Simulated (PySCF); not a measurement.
**CH7GaSi: NMR shifts at several levels of theory**

How much do the NMR shifts of CH7GaSi (`[SiH3][CH2][GaH2]`) depend on the level of theory, and what does each level cost?

Computed with PySCF 2.14.0, with density-fitted response routines of our own, on a single molecule in the gas phase. Atoms are numbered from 0 throughout.

1 further run of the same task is left out (for a known fault of the program).

## Step 1: Starting geometry

10 atoms, charge 0, multiplicity 1; geometry from: GFN2-xTB. The atoms were then displaced at random by about 0.01 Å, so the start is not that level's minimum.

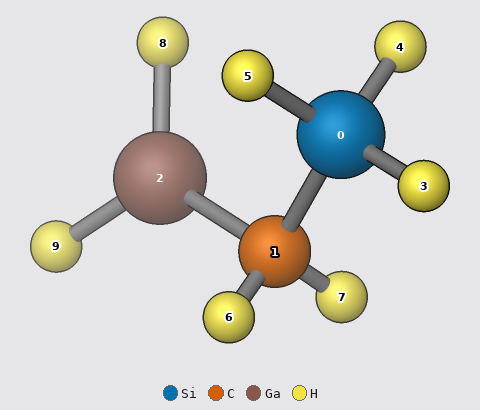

The starting geometry (silicon blue, carbon orange, gallium brown, hydrogen yellow), atoms numbered.

## Step 2: Optimising the geometry at PBE0-D3(BJ)/def2-SVP

Job settings and geometry (Å):

```
{"job": {"xc": "PBE0", "basis": "def2-SVP", "d3": "d3bj", "grid": 1, "shake": 0.01, "kind": "geom"}, "charge": 0, "multiplicity": 1}
Si    -1.388360     0.387810    -0.125750
C      0.058680    -0.777310    -0.358110
Ga     1.708030     0.062400     0.421480
H     -2.590670    -0.197470    -0.687890
H     -1.607290     0.680010     1.290630
H     -1.131580     1.673920    -0.848290
H      0.240320    -0.992780    -1.416100
H     -0.133400    -1.723910     0.126780
H      1.689820     1.209690     1.545420
H      3.204880    -0.343290     0.030770
```

Started as:

```bash
> OMP_NUM_THREADS=1 python probes_run.py task.json out
```

The driver reads the jobs from task.json and runs them one after another.

The program printed:

```text
step   0  E = -2255.84075166  max force = 0.022409
step   1  E = -2255.84488759  max force = 0.002567
step   2  E = -2255.84500557  max force = 0.001107
step   3  E = -2255.84503325  max force = 0.000850
step   4  E = -2255.84506386  max force = 0.000708
step   5  E = -2255.84509998  max force = 0.000776
step   6  E = -2255.84516211  max force = 0.001819
step   7  E = -2255.84527178  max force = 0.003986
step   8  E = -2255.84535889  max force = 0.006225
step   9  E = -2255.84561871  max force = 0.003990
step  10  E = -2255.84599068  max force = 0.001621
step  11  E = -2255.84609018  max force = 0.001234
step  12  E = -2255.84620357  max force = 0.000900
step  13  E = -2255.84624349  max force = 0.000743
step  14  E = -2255.84628328  max force = 0.000515
step  15  E = -2255.84631621  max force = 0.000614
step  16  E = -2255.84635074  max force = 0.000525
step  17  E = -2255.84638108  max force = 0.000439
step  18  E = -2255.84639894  max force = 0.000551
step  19  E = -2255.84640482  max force = 0.000346
optimisation converged
```

Run time: 67 s. Hardware: 1 thread of Arm Neoverse V1, shared host; peak memory 0.41 GiB.

Step by step:

```
step  energy from step 0 (eV)  largest force component (eV/Å)
   0                   0.0000                          1.1523
   1                  -0.1125                          0.1320
   2                  -0.1158                          0.0569
   3                  -0.1165                          0.0437
   4                  -0.1173                          0.0364
   5                  -0.1183                          0.0399
   6                  -0.1200                          0.0935
   7                  -0.1230                          0.2050
   8                  -0.1254                          0.3201
   9                  -0.1324                          0.2052
  10                  -0.1426                          0.0834
  11                  -0.1453                          0.0635
  12                  -0.1484                          0.0463
  13                  -0.1494                          0.0382
  14                  -0.1505                          0.0265
  15                  -0.1514                          0.0316
  16                  -0.1524                          0.0270
  17                  -0.1532                          0.0226
  18                  -0.1537                          0.0283
  19                  -0.1538                          0.0178
```

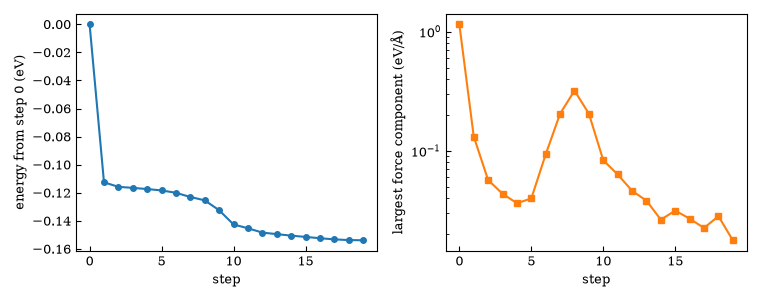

Energy and largest force along the relaxation.

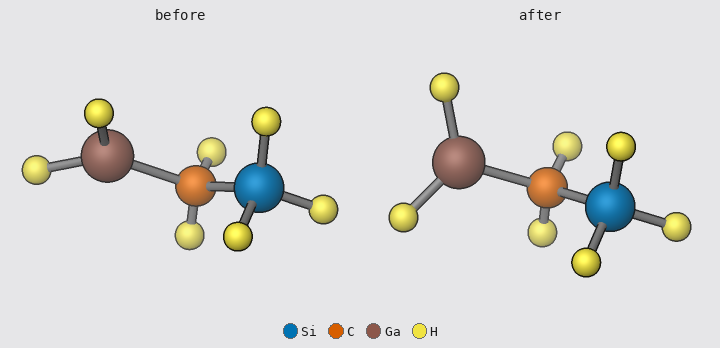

Before and after, at one scale.

Close pairs (by a distance rule), those that changed most:

```
  bond  before (Å)  after (Å)  change (Å)
Si0–H3       1.451      1.497      +0.046
C1–Ga2       2.008      1.968      -0.040
Si0–H4       1.463      1.497      +0.035
Ga2–H8       1.606      1.573      -0.033
Ga2–H9       1.599      1.573      -0.027
 C1–H7       1.081      1.103      +0.022
 C1–H6       1.095      1.103      +0.008
Si0–C1       1.872      1.878      +0.006
```

The final coordinates are the input of the step that follows.

```
                         at the end point                 value
rotational constants (GHz, main isotopes)  18.128, 2.032, 1.944
                        dipole moment (D)                  0.94
```

## Step 3: NMR shieldings: PBE0/pcSseg-2

Job settings and geometry (Å):

```
{"job": {"kind": "nmr", "xc": "PBE0", "basis": "pcSseg-2", "pop": false}, "charge": 0, "multiplicity": 1}
Si    -1.351609     0.421560    -0.285335
C      0.089694    -0.777507    -0.173990
Ga     1.742627     0.045827     0.506570
H     -2.583170    -0.233484    -0.828495
H     -1.679337     0.975197     1.066573
H     -1.013654     1.575201    -1.178498
H      0.271005    -1.190233    -1.180305
H     -0.211011    -1.600397     0.496163
H      1.987736     0.130808     2.057901
H      2.797998     0.631123    -0.501886
```

Method: GIAO PBE0/pcSseg-2 NMR shielding, non-relativistic, gas phase.

The program printed:

```text
coarse grid: 36312 points
cycle   1  E = -2256.1907203877  dE = -6.975e-01  |g| = 1.137e+00  |ddm| = 2.150e+00
cycle   2  E = -2256.0953222589  dE =  9.540e-02  |g| = 1.520e+00  |ddm| = 7.656e-01
cycle   3  E = -2256.2794378081  dE = -1.841e-01  |g| = 9.478e-02  |ddm| = 4.879e-01
cycle   4  E = -2256.2802517785  dE = -8.140e-04  |g| = 1.188e-02  |ddm| = 4.680e-02
cycle   5  E = -2256.2802772731  dE = -2.549e-05  |g| = 2.185e-03  |ddm| = 1.006e-02
cycle   6  E = -2256.2802783353  dE = -1.062e-06  |g| = 8.685e-04  |ddm| = 2.924e-03
final grid: 74032 points
cycle   7  E = -2256.2802946288  dE =  9.513e-09  |g| = 1.159e-03  |ddm| = 2.254e-03
cycle   8  E = -2256.2802944756  dE =  1.532e-07  |g| = 1.725e-03  |ddm| = 1.505e-03
cycle   9  E = -2256.2802948525  dE = -3.769e-07  |g| = 1.251e-04  |ddm| = 7.290e-04
cycle  10  E = -2256.2802948562  dE = -3.708e-09  |g| = 1.483e-05  |ddm| = 1.045e-04
cycle  11  E = -2256.2802948562  dE = -2.774e-11  |g| = 4.953e-06  |ddm| = 9.623e-06
converged SCF energy = -2256.2802948562

GIAO shielding tensors (ppm)
atom      isotropic    diamagn.    paramagn.     s11        s22        s33       span
  0 Si     421.123     877.102    -455.979    397.240    400.704    465.424     68.184
  1 C      183.171     244.005     -60.835    157.956    184.129    207.428     49.472
  2 Ga    1111.516    2638.276   -1526.760    870.328   1068.697   1395.523    525.195
  3 H       27.030      27.845      -0.815     24.047     24.667     32.377      8.329
  4 H       27.196      28.647      -1.451     23.859     25.660     32.069      8.210
  5 H       27.239      28.649      -1.410     23.875     25.707     32.134      8.259
  6 H       30.536      29.372       1.164     26.084     28.162     37.362     11.279
  7 H       30.637      29.370       1.267     26.273     28.109     37.528     11.255
  8 H       24.982      28.191      -3.210     19.724     21.339     33.882     14.158
  9 H       24.960      28.161      -3.201     19.697     21.281     33.902     14.206
```

Wall time 27 s (1 thread of Arm Neoverse V1, shared host); peak memory 1 GiB.

The references, computed at this level on geometries of the same kind, shield at (ppm): 1H TMS 31.25, 13C TMS 184.1, 29Si TMS 341.3, 71Ga GaH4- 1718. Their shielding less the atom's gives the shift. The references are single molecules in the gas phase. Shifts against hydride references such as AlH4− lie on their own scale. Atoms listed in one row are averaged.

```
     atoms                                 environment  σ (ppm)  δ (ppm)
        C1                 sp3 CH2 bonded to Ga and Si    183.2      1.0
    H8, H9                hydrogen on a Ga bonded to C    24.97     6.27
H3, H4, H5           hydrogen on a silicon bonded to C    27.16     4.09
    H6, H7  hydrogen on an sp3 CH2 bonded to Ga and Si    30.59     0.66
       Si0                    silicon bonded to C, 3 H    421.1    -79.8
       Ga2                         Ga bonded to C, 2 H     1112      606
```

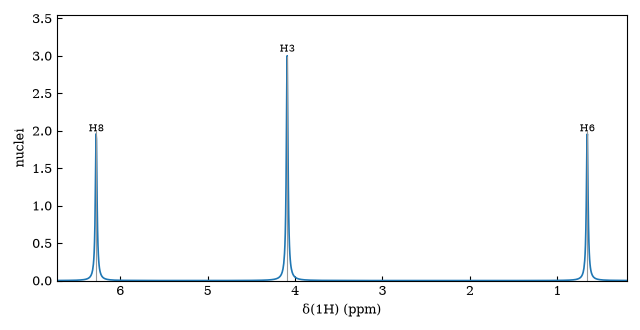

1H lines at the computed shifts, without couplings. Lines are broadened to a width of 0.02 ppm (Lorentzian).

## Step 4: Nuclear shieldings: mPW1PW91/pcSseg-2

Same as in step 3 but for these lines:

```diff
@@ -1,2 +1,2 @@
-{"job": {"kind": "nmr", "xc": "PBE0", "basis": "pcSseg-2", "pop": false}, "charge": 0, "multiplicity": 1}
+{"job": {"kind": "nmr", "xc": "mPW1PW91", "basis": "pcSseg-2", "pop": false}, "charge": 0, "multiplicity": 1}
 Si    -1.351609     0.421560    -0.285335
```

Method: GIAO mPW1PW91/pcSseg-2 NMR shielding, non-relativistic, gas phase.

The program printed:

```text
coarse grid: 36312 points
cycle   1  E = -2256.7882142763  dE = -6.968e-01  |g| = 1.121e+00  |ddm| = 2.145e+00
cycle   2  E = -2256.6942942995  dE =  9.392e-02  |g| = 1.501e+00  |ddm| = 7.653e-01
cycle   3  E = -2256.8757567766  dE = -1.815e-01  |g| = 9.417e-02  |ddm| = 4.864e-01
cycle   4  E = -2256.8765526695  dE = -7.959e-04  |g| = 1.212e-02  |ddm| = 4.602e-02
cycle   5  E = -2256.8765788658  dE = -2.620e-05  |g| = 2.620e-03  |ddm| = 9.838e-03
cycle   6  E = -2256.8765802617  dE = -1.396e-06  |g| = 1.395e-03  |ddm| = 3.215e-03
final grid: 74032 points
cycle   7  E = -2256.8765902069  dE =  3.472e-07  |g| = 2.017e-03  |ddm| = 2.789e-03
cycle   8  E = -2256.8765893661  dE =  8.408e-07  |g| = 2.972e-03  |ddm| = 2.754e-03
cycle   9  E = -2256.8765910405  dE = -1.674e-06  |g| = 8.990e-05  |ddm| = 1.536e-03
cycle  10  E = -2256.8765910424  dE = -1.960e-09  |g| = 1.876e-05  |ddm| = 7.409e-05
cycle  11  E = -2256.8765910425  dE = -3.774e-11  |g| = 4.749e-06  |ddm| = 9.731e-06
converged SCF energy = -2256.8765910425

GIAO shielding tensors (ppm)
atom      isotropic    diamagn.    paramagn.     s11        s22        s33       span
  0 Si     418.740     877.249    -458.510    394.700    398.385    463.134     68.434
  1 C      182.463     243.854     -61.391    157.375    183.460    206.555     49.180
  2 Ga    1108.038    2638.780   -1530.741    864.953   1068.352   1390.810    525.856
  3 H       27.105      27.931      -0.825     24.134     24.754     32.428      8.293
  4 H       27.270      28.757      -1.487     23.948     25.742     32.120      8.172
  5 H       27.312      28.760      -1.447     23.964     25.788     32.185      8.220
  6 H       30.595      29.346       1.249     26.170     28.229     37.386     11.216
  7 H       30.694      29.344       1.350     26.358     28.176     37.549     11.191
  8 H       25.050      28.269      -3.219     19.788     21.401     33.960     14.172
  9 H       25.028      28.236      -3.208     19.760     21.344     33.981     14.220
```

Run time: 24 s. Hardware: 1 thread of Arm Neoverse V1, shared host; peak memory 0.97 GiB.

This run: δ C1 1.1, Si0 -78.7, Ga2 603, H8 6.25, H3 4.06 ppm (means over like atoms).

## Step 5: NMR shieldings: WP04/pcSseg-2

Same as in step 4 but for these lines:

```diff
@@ -1,2 +1,2 @@
-{"job": {"kind": "nmr", "xc": "mPW1PW91", "basis": "pcSseg-2", "pop": false}, "charge": 0, "multiplicity": 1}
+{"job": {"kind": "nmr", "xc": "WP04", "basis": "pcSseg-2", "pop": false}, "charge": 0, "multiplicity": 1}
 Si    -1.351609     0.421560    -0.285335
```

Level: GIAO WP04/pcSseg-2 NMR shielding, non-relativistic, gas phase.

The program printed:

```text
coarse grid: 36312 points
cycle   1  E = -2271.8311816632  dE = -7.053e-01  |g| = 6.685e-01  |ddm| = 2.150e+00
cycle   2  E = -2271.7165712830  dE =  1.146e-01  |g| = 8.766e-01  |ddm| = 9.024e-01
cycle   3  E = -2271.9114885247  dE = -1.949e-01  |g| = 1.425e-01  |ddm| = 6.470e-01
cycle   4  E = -2271.9158761614  dE = -4.388e-03  |g| = 3.096e-02  |ddm| = 9.906e-02
cycle   5  E = -2271.9160007901  dE = -1.246e-04  |g| = 1.162e-02  |ddm| = 1.724e-02
cycle   6  E = -2271.9160144019  dE = -1.361e-05  |g| = 3.362e-03  |ddm| = 7.208e-03
cycle   7  E = -2271.9160159978  dE = -1.596e-06  |g| = 3.954e-04  |ddm| = 2.321e-03
final grid: 74032 points
cycle   8  E = -2271.9160336052  dE = -5.743e-08  |g| = 4.706e-04  |ddm| = 2.736e-03
cycle   9  E = -2271.9160335843  dE =  2.089e-08  |g| = 7.345e-04  |ddm| = 6.746e-04
cycle  10  E = -2271.9160336400  dE = -5.569e-08  |g| = 7.185e-05  |ddm| = 2.924e-04
cycle  11  E = -2271.9160336410  dE = -1.057e-09  |g| = 4.094e-06  |ddm| = 6.445e-05
cycle  12  E = -2271.9160336411  dE = -1.228e-11  |g| = 1.990e-06  |ddm| = 6.767e-06
converged SCF energy = -2271.9160336411

GIAO shielding tensors (ppm)
atom      isotropic    diamagn.    paramagn.     s11        s22        s33       span
  0 Si     397.148     879.337    -482.190    372.614    378.259    440.569     67.955
  1 C      170.620     245.342     -74.722    147.774    172.047    192.038     44.264
  2 Ga    1141.612    2644.066   -1502.454    919.330   1133.015   1372.491    453.161
  3 H       27.961      28.752      -0.791     25.152     25.714     33.017      7.865
  4 H       28.150      29.789      -1.640     25.036     26.686     32.728      7.692
  5 H       28.187      29.792      -1.606     25.051     26.729     32.780      7.730
  6 H       31.150      30.282       0.868     27.180     28.931     37.341     10.161
  7 H       31.230      30.287       0.943     27.351     28.884     37.454     10.104
  8 H       26.189      29.120      -2.931     21.022     22.398     35.146     14.124
  9 H       26.169      29.082      -2.913     20.996     22.347     35.166     14.170
```

It took 25 s on 1 thread of Arm Neoverse V1, shared host; peak memory 1 GiB.

In short: δ C1 1.5, Si0 -69.2, Ga2 525, H8 5.43, H3 3.51 ppm (means over like atoms).

## Step 6: Shielding tensors: B97-2/pcSseg-2

Same as in step 5 but for these lines:

```diff
@@ -1,2 +1,2 @@
-{"job": {"kind": "nmr", "xc": "WP04", "basis": "pcSseg-2", "pop": false}, "charge": 0, "multiplicity": 1}
+{"job": {"kind": "nmr", "xc": "B97-2", "basis": "pcSseg-2", "pop": false}, "charge": 0, "multiplicity": 1}
 Si    -1.351609     0.421560    -0.285335
```

Level: GIAO B97-2/pcSseg-2 NMR shielding, non-relativistic, gas phase.

The program printed:

```text
coarse grid: 36312 points
cycle   1  E = -2257.1345129419  dE = -7.086e-01  |g| = 9.817e-01  |ddm| = 2.152e+00
cycle   2  E = -2257.0516030916  dE =  8.291e-02  |g| = 1.312e+00  |ddm| = 7.330e-01
cycle   3  E = -2257.2082152847  dE = -1.566e-01  |g| = 1.042e-01  |ddm| = 4.748e-01
cycle   4  E = -2257.2092815483  dE = -1.066e-03  |g| = 1.254e-02  |ddm| = 5.215e-02
cycle   5  E = -2257.2093127252  dE = -3.118e-05  |g| = 2.889e-03  |ddm| = 1.048e-02
cycle   6  E = -2257.2093143842  dE = -1.659e-06  |g| = 1.631e-03  |ddm| = 3.445e-03
final grid: 74032 points
cycle   7  E = -2257.2093362764  dE =  5.751e-07  |g| = 2.519e-03  |ddm| = 3.133e-03
cycle   8  E = -2257.2093348626  dE =  1.414e-06  |g| = 3.807e-03  |ddm| = 3.444e-03
cycle   9  E = -2257.2093375263  dE = -2.664e-06  |g| = 9.712e-05  |ddm| = 1.954e-03
cycle  10  E = -2257.2093375288  dE = -2.489e-09  |g| = 1.908e-05  |ddm| = 8.589e-05
cycle  11  E = -2257.2093375289  dE = -3.911e-11  |g| = 5.083e-06  |ddm| = 1.045e-05
converged SCF energy = -2257.2093375289

GIAO shielding tensors (ppm)
atom      isotropic    diamagn.    paramagn.     s11        s22        s33       span
  0 Si     424.654     877.360    -452.706    400.973    404.526    468.463     67.490
  1 C      182.456     244.142     -61.686    158.267    183.314    205.786     47.520
  2 Ga    1123.034    2639.513   -1516.479    884.516   1090.845   1393.742    509.226
  3 H       27.214      28.046      -0.831     24.271     24.877     32.495      8.225
  4 H       27.386      28.921      -1.536     24.098     25.868     32.191      8.092
  5 H       27.427      28.924      -1.497     24.113     25.914     32.253      8.140
  6 H       30.690      29.461       1.228     26.325     28.344     37.399     11.073
  7 H       30.786      29.462       1.323     26.510     28.294     37.553     11.043
  8 H       25.189      28.405      -3.216     19.943     21.537     34.086     14.143
  9 H       25.168      28.371      -3.203     19.916     21.480     34.107     14.191
```

It took 23 s on 1 thread of Arm Neoverse V1, shared host; peak memory 0.97 GiB.

Key values: δ C1 1.0, Si0 -77.1, Ga2 590, H8 6.18, H3 4.02 ppm (means over like atoms).

## Step 7: Shielding tensors: BHandHLYP/pcSseg-2

Same as in step 6 but for these lines:

```diff
@@ -1,2 +1,2 @@
-{"job": {"kind": "nmr", "xc": "B97-2", "basis": "pcSseg-2", "pop": false}, "charge": 0, "multiplicity": 1}
+{"job": {"kind": "nmr", "xc": "BHandHLYP", "basis": "pcSseg-2", "pop": false}, "charge": 0, "multiplicity": 1}
 Si    -1.351609     0.421560    -0.285335
```

Level: GIAO BHandHLYP/pcSseg-2 NMR shielding, non-relativistic, gas phase.

The program printed:

```text
coarse grid: 36312 points
cycle   1  E = -2256.5948775924  dE = -7.329e-01  |g| = 8.991e-01  |ddm| = 2.102e+00
cycle   2  E = -2256.5830563231  dE =  1.182e-02  |g| = 9.984e-01  |ddm| = 5.329e-01
cycle   3  E = -2256.6524997753  dE = -6.944e-02  |g| = 7.209e-02  |ddm| = 2.789e-01
cycle   4  E = -2256.6528454963  dE = -3.457e-04  |g| = 1.776e-02  |ddm| = 3.453e-02
cycle   5  E = -2256.6529133151  dE = -6.782e-05  |g| = 4.828e-03  |ddm| = 1.340e-02
cycle   6  E = -2256.6529203108  dE = -6.996e-06  |g| = 1.243e-03  |ddm| = 4.740e-03
final grid: 74032 points
cycle   7  E = -2256.6529272585  dE = -8.261e-08  |g| = 1.184e-03  |ddm| = 1.798e-03
cycle   8  E = -2256.6529272381  dE =  2.038e-08  |g| = 1.317e-03  |ddm| = 1.189e-03
cycle   9  E = -2256.6529274913  dE = -2.531e-07  |g| = 9.625e-05  |ddm| = 5.713e-04
cycle  10  E = -2256.6529274922  dE = -9.745e-10  |g| = 2.258e-05  |ddm| = 5.213e-05
converged SCF energy = -2256.6529274922

GIAO shielding tensors (ppm)
atom      isotropic    diamagn.    paramagn.     s11        s22        s33       span
  0 Si     421.426     875.530    -454.104    396.335    402.374    465.569     69.234
  1 C      184.312     242.992     -58.680    160.238    185.078    207.621     47.383
  2 Ga    1177.366    2637.978   -1460.611    943.999   1152.254   1435.845    491.846
  3 H       27.397      27.978      -0.581     24.395     25.058     32.740      8.345
  4 H       27.554      28.740      -1.186     24.225     26.019     32.418      8.193
  5 H       27.596      28.741      -1.145     24.242     26.065     32.480      8.239
  6 H       30.956      29.788       1.168     26.610     28.462     37.797     11.187
  7 H       31.053      29.781       1.272     26.811     28.406     37.942     11.130
  8 H       25.500      28.383      -2.882     20.318     21.649     34.534     14.216
  9 H       25.480      28.356      -2.876     20.293     21.593     34.555     14.262
```

Run time: 23 s. Hardware: 1 thread of Arm Neoverse V1, shared host; peak memory 0.97 GiB.

Key values: δ C1 0.0, Si0 -75.7, Ga2 568, H8 5.96, H3 3.93 ppm (means over like atoms).

## Step 8: Shielding tensors: CAM-B3LYP/pcSseg-2

Same as in step 7 but for these lines:

```diff
@@ -1,2 +1,2 @@
-{"job": {"kind": "nmr", "xc": "BHandHLYP", "basis": "pcSseg-2", "pop": false}, "charge": 0, "multiplicity": 1}
+{"job": {"kind": "nmr", "xc": "CAM-B3LYP", "basis": "pcSseg-2", "pop": false}, "charge": 0, "multiplicity": 1}
 Si    -1.351609     0.421560    -0.285335
```

Method: GIAO CAM-B3LYP/pcSseg-2 NMR shielding, non-relativistic, gas phase.

The program printed:

```text
coarse grid: 36312 points
cycle   1  E = -2256.7374049117  dE = -7.088e-01  |g| = 1.123e+00  |ddm| = 2.114e+00
cycle   2  E = -2256.6895364875  dE =  4.787e-02  |g| = 1.399e+00  |ddm| = 6.472e-01
cycle   3  E = -2256.8181545170  dE = -1.286e-01  |g| = 9.025e-02  |ddm| = 3.667e-01
cycle   4  E = -2256.8185870492  dE = -4.325e-04  |g| = 2.705e-02  |ddm| = 4.158e-02
cycle   5  E = -2256.8187527831  dE = -1.657e-04  |g| = 4.959e-03  |ddm| = 1.799e-02
cycle   6  E = -2256.8187602923  dE = -7.509e-06  |g| = 1.679e-03  |ddm| = 5.777e-03
final grid: 74032 points
cycle   7  E = -2256.8187678898  dE = -1.579e-07  |g| = 1.617e-03  |ddm| = 2.224e-03
cycle   8  E = -2256.8187678070  dE =  8.281e-08  |g| = 1.919e-03  |ddm| = 1.543e-03
cycle   9  E = -2256.8187682897  dE = -4.827e-07  |g| = 1.968e-04  |ddm| = 7.603e-04
cycle  10  E = -2256.8187682930  dE = -3.266e-09  |g| = 4.278e-05  |ddm| = 8.927e-05
cycle  11  E = -2256.8187682934  dE = -3.652e-10  |g| = 1.146e-05  |ddm| = 2.973e-05
converged SCF energy = -2256.8187682934

GIAO shielding tensors (ppm)
atom      isotropic    diamagn.    paramagn.     s11        s22        s33       span
  0 Si     411.008     876.239    -465.232    385.847    390.700    456.476     70.630
  1 C      180.409     242.532     -62.123    153.320    182.351    205.557     52.237
  2 Ga    1063.356    2637.869   -1574.512    794.055   1008.262   1387.751    593.697
  3 H       27.211      27.856      -0.645     24.267     24.885     32.480      8.213
  4 H       27.349      28.497      -1.148     24.041     25.839     32.167      8.125
  5 H       27.393      28.496      -1.104     24.059     25.884     32.234      8.175
  6 H       30.678      29.746       0.932     26.430     28.355     37.249     10.819
  7 H       30.781      29.733       1.048     26.629     28.297     37.416     10.787
  8 H       25.053      28.039      -2.987     19.876     21.422     33.861     13.985
  9 H       25.032      28.017      -2.985     19.849     21.365     33.881     14.032
```

Wall time 33 s (1 thread of Arm Neoverse V1, shared host); peak memory 1.2 GiB.

In short: δ C1 2.1, Si0 -82.1, Ga2 643, H8 6.29, H3 4.02 ppm (means over like atoms).

[end of part 1 of 2]
